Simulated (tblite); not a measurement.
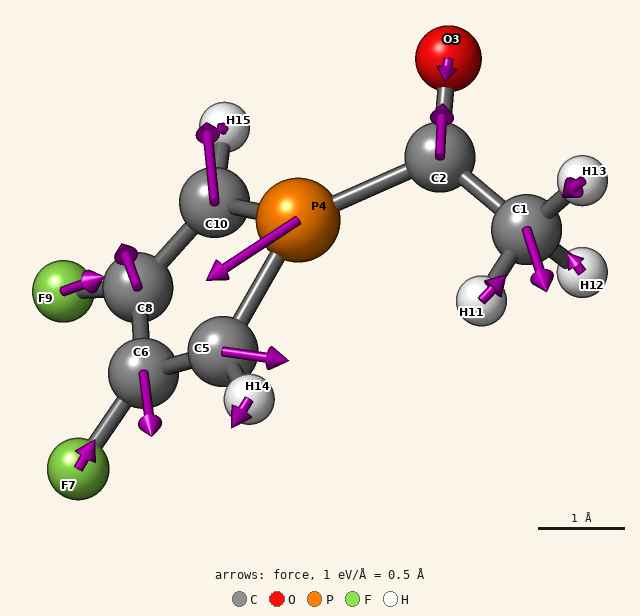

Starting geometry of C₆H₅F₂OP with the computed forces as purple arrows. Style: ball-and-stick. Shown at a tilt.

Theory: tblite, GFN2-xTB geometry optimisation, gas phase. 

What follows when this structure is relaxed?

Answer. It isn't relaxed: the largest force vector, on C10, is 3.09 eV/Å. The final displacements have little in common with the starting forces (cosine between the two patterns 0.19). The largest move after the best rigid fit is that of H12, 1.27 Å. By element the largest moves are H 1.27 Å, F 0.92 Å, P 0.72 Å, O 0.69 Å, C 0.51 Å. Among the contacts that change: P4–C10 1.710 → 1.793 Å, C6–C8 1.373 → 1.443 Å, C2–P4 1.842 → 1.887 Å, C1–C2 1.452 → 1.494 Å. Bond angles that change, for instance: C2–P4–C5 140.3° → 102.4°, C2–P4–C10 126.0° → 100.5°, P4–C5–H14 114.8° → 125.3°. Among other motions, torsion angles change about C1–C2 by about 20°. After 149 geometry steps the energy has fallen by 29.3 kcal/mol.

The GFN2-xTB geometry optimisation behind this (15 atoms in its input) took 1.9 s (wall time) on one thread of Arm Neoverse N1, with a peak memory of 0.18 GiB. The host was shared with other jobs.
